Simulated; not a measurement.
Geometry relaxation, with input and output: SiH$_{2}$F$_{2}$

The run: geometry relaxation of SiH$_{2}$F$_{2}$. Method and program: RKS r2SCANh-D4/def2-SVP.

It belongs to a series of runs on one base structure; here: start relaxed.

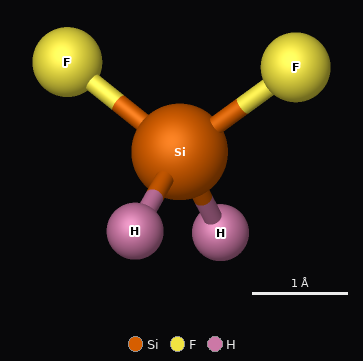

*The starting structure (ball-and-stick view, seen at a tilt).*

Bond lengths as drawn: F–Si 1.59 Å and H–Si 1.46 Å.

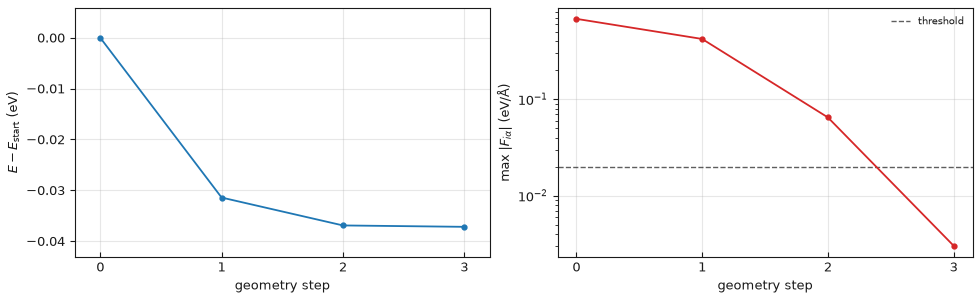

*Progress of the relaxation, step by step (the first geometry is step 0 here and step 1 in the log).*

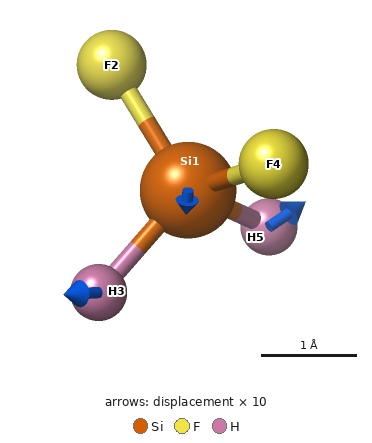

*The starting structure with the displacements as blue arrows, magnified 10 times (ball-and-stick view, seen at a tilt). The two geometries are laid on each other by the best rigid fit.*

The largest moves after the best rigid fit, 0.053 Å, are those of H3 and H5. Largest moves by element: H 0.053 Å, Si 0.030 Å, F 0.002 Å. Among the contacts that change: Si1–F2 1.590 → 1.609 Å, Si1–H3 1.460 → 1.477 Å. Among the angles that change: H3–Si1–H5 109.5° → 114.6°. After 3 geometry steps the energy has fallen by 0.037 eV. Largest force component: 0.68 eV/Å at the start, 0.003 eV/Å at the end. (Atoms are counted from 1 in the order of the input.)

These pictures come from the run below.

## Input
```yaml
crystal:
  periodic: [false, false, false]
  atoms:
    - { symbol: Si, position_ang: [0.0, 0.0, 0.0] }
    - { symbol: F, position_ang: [0.0, 0.0, 1.59] }
    - { symbol: H, position_ang: [1.3768, 0.0, -0.4862] }
    - { symbol: F, position_ang: [-0.7489, 1.2974, -0.5295] }
    - { symbol: H, position_ang: [-0.6877, -1.1914, -0.4862] }
basis:
  gaussian: { orbitals: def2-SVP }
hamiltonian:
  xc: r2scanh
  dispersion: d4
relax:
  f_tol: 0.02
  max_steps: 40
```

Launch command:
```bash
dft run input.yaml --threads 1 --pin off --max-ram 2048MiB --backend cpu --events-out ev --progress --plain --runs-dir out
```

## Output
```
The last accepted step is kept in [file] (removed where the run ends without a failure and the disk answers)
Engine: dft, aarch64-unknown-linux-gnu
Functional definition: r2SCANh
  parameter a = 0.1
  parameter k0 = 0.174
  parameter k1 = 0.065
  parameter a1 = 4.9479
  exchange = (1 - a)*r2scan_x(k0 = k0, k1 = k1, a1 = a1) + a*exact_x
  correlation = r2scan_c
549 factors; integrals over basis functions are off by at most 5.7e-4 eV
mean field evaluation 1: about -13334.6847 eV, gradient 3.7e1 eV
mean field evaluation 2: about -13332.0574 eV, gradient 5.6e1 eV
mean field evaluation 4: about -13336.6745 eV, gradient 2.1e-1 eV
mean field evaluation 8: about -13336.6759 eV, gradient 2.2e-2 eV
mean field -13336.67594357 eV, -490.1138010026 hartree, gradient 9.2e-6 eV, S^2 0.000000; 0 other end points of the search recorded, 0 dependent functions left out
the calculation of the forces begins
reference -13336.67594988 eV, -490.1138012345 hartree; 17, 17 occupied and 39, 39 virtual orbitals, 549 factors
relax step   1: F+E_penalty+E_count = -13336.68944704 eV  Δ(F+E_penalty+E_count) = +0.000e0 eV  max|allowed force component| = 6.836e-1 eV/Å  Δτ_max = 0.0000 Å  (22 SCF iters, accepted)
these checks for a lower state are left out or cut short: starts, cluster_reference, orbital_swaps, neighbouring_geometries, increment
549 factors; integrals over basis functions are off by at most 6.2e-4 eV
mean field evaluation 16: about -13336.7057 eV, gradient 4.7e-3 eV
mean field -13336.70734678 eV, -490.1149550492 hartree, gradient 2.8e-5 eV, S^2 0.000000; 0 other end points of the search recorded, 0 dependent functions left out
the calculation of the forces begins
reference -13336.70735310 eV, -490.1149552815 hartree; 17, 17 occupied and 39, 39 virtual orbitals, 549 factors
relax step   2: F+E_penalty+E_count = -13336.72086656 eV  Δ(F+E_penalty+E_count) = -3.142e-2 eV  max|allowed force component| = 4.227e-1 eV/Å  Δτ_max = 0.0517 Å  (21 SCF iters, accepted)
these checks for a lower state are left out or cut short: starts, cluster_reference, orbital_swaps, neighbouring_geometries, increment
549 factors; integrals over basis functions are off by at most 6.3e-4 eV
mean field -13336.71283197 eV, -490.1151566261 hartree, gradient 2.9e-5 eV, S^2 0.000000; 0 other end points of the search recorded, 0 dependent functions left out
the calculation of the forces begins
reference -13336.71283827 eV, -490.1151568577 hartree; 17, 17 occupied and 39, 39 virtual orbitals, 549 factors
relax step   3: F+E_penalty+E_count = -13336.72635198 eV  Δ(F+E_penalty+E_count) = -5.485e-3 eV  max|allowed force component| = 6.485e-2 eV/Å  Δτ_max = 0.0084 Å  (22 SCF iters, accepted)
these checks for a lower state are left out or cut short: starts, cluster_reference, orbital_swaps, neighbouring_geometries, increment
549 factors; integrals over basis functions are off by at most 6.3e-4 eV
mean field -13336.71310648 eV, -490.1151667141 hartree, gradient 2.8e-5 eV, S^2 0.000000; 0 other end points of the search recorded, 0 dependent functions left out
the calculation of the forces begins
reference -13336.71311277 eV, -490.1151669456 hartree; 17, 17 occupied and 39, 39 virtual orbitals, 549 factors
relax step   4: F+E_penalty+E_count = -13336.72662598 eV  Δ(F+E_penalty+E_count) = -2.740e-4 eV  max|allowed force component| = 3.021e-3 eV/Å  Δτ_max = 0.0050 Å  (23 SCF iters, accepted)
549 factors; integrals over basis functions are off by at most 6.3e-4 eV
mean field evaluation 32: about -13334.6519 eV, gradient 3.8e1 eV
mean field -13336.71310648 eV, -490.1151667141 hartree, gradient 2.8e-5 eV, S^2 0.000000; 1 other end points of the search recorded, 0 dependent functions left out
the calculation of the forces begins
reference -13336.71311277 eV, -490.1151669456 hartree; 17, 17 occupied and 39, 39 virtual orbitals, 549 factors
Total energy: -13336.72663228 eV, -490.1156637782 hartree
Atom 0 at     0.012753    -0.021595    -0.017334 Å, force     0.000576    -0.001012    -0.000517 eV/Å
Atom 1 at    -0.000068     0.000301     1.591591 Å, force    -0.001321     0.002292    -0.001858 eV/Å
Atom 2 at     1.414643     0.035151    -0.478014 Å, force    -0.000534    -0.000656    -0.000324 eV/Å
Atom 3 at    -0.749856     1.299385    -0.529889 Å, force     0.000440    -0.000739     0.003021 eV/Å
Atom 4 at    -0.737272    -1.207242    -0.478254 Å, force     0.000839     0.000115    -0.000323 eV/Å
Dipole moment:     0.134355    -0.232671    -0.189981 e Å
```

## Trajectory as extended XYZ (Å, eV, eV/Å), 4 frames, from step=1 to step=4
```
5
Properties=species:S:1:pos:R:3:forces:R:3 step=1 energy=-13336.68945
Si    0.0000    0.0000    0.0000    0.4020  -0.6576  -0.4994
F     0.0000    0.0000    1.5900   -0.0566   0.0971   0.6836
H     1.3768    0.0000   -0.4862    0.3900   0.1933  -0.0201
F    -0.7489    1.2974   -0.5295   -0.3620   0.6267  -0.1369
H    -0.6877   -1.1914   -0.4862   -0.3734  -0.2595  -0.0272
5
Properties=species:S:1:pos:R:3:forces:R:3 step=2 energy=-13336.72087
Si    0.0096   -0.0163   -0.0133    0.2332  -0.3915  -0.2958
F     0.0032   -0.0054    1.5844   -0.0273   0.0465   0.4227
H     1.4097    0.0379   -0.4746    0.0391   0.0021  -0.0133
F    -0.7453    1.2914   -0.5336   -0.2201   0.3808  -0.0986
H    -0.7371   -1.2015   -0.4748   -0.0249  -0.0379  -0.0150
5
Properties=species:S:1:pos:R:3:forces:R:3 step=3 energy=-13336.72635
Si    0.0118   -0.0199   -0.0160    0.0371  -0.0648  -0.0493
F     0.0024   -0.0040    1.5924   -0.0164   0.0286   0.0176
H     1.4146    0.0374   -0.4766   -0.0164  -0.0026   0.0038
F    -0.7494    1.2986   -0.5348   -0.0149   0.0260   0.0241
H    -0.7392   -1.2061   -0.4769    0.0106   0.0129   0.0038
5
Properties=species:S:1:pos:R:3:forces:R:3 step=4 energy=-13336.72663
Si    0.0128   -0.0216   -0.0173    0.0006  -0.0010  -0.0005
F    -0.0001    0.0003    1.5916   -0.0013   0.0023  -0.0019
H     1.4146    0.0352   -0.4780   -0.0005  -0.0007  -0.0003
F    -0.7499    1.2994   -0.5299    0.0004  -0.0007   0.0030
H    -0.7373   -1.2072   -0.4783    0.0008   0.0001  -0.0003
```

## Key numbers

| quantity | value |
| --- | --- |
| outcome | converged |
| total energy | −13336.7266 eV |
| mean-field energy | −13336.7131 eV |
| largest force (length of the vector) at the end | 0.003 eV/Å |
| hardware | 1 thread of Arm Neoverse V1, 24 GiB of memory available, shared host |
| wall time | 10 s |
| peak memory | 0.12 GiB |
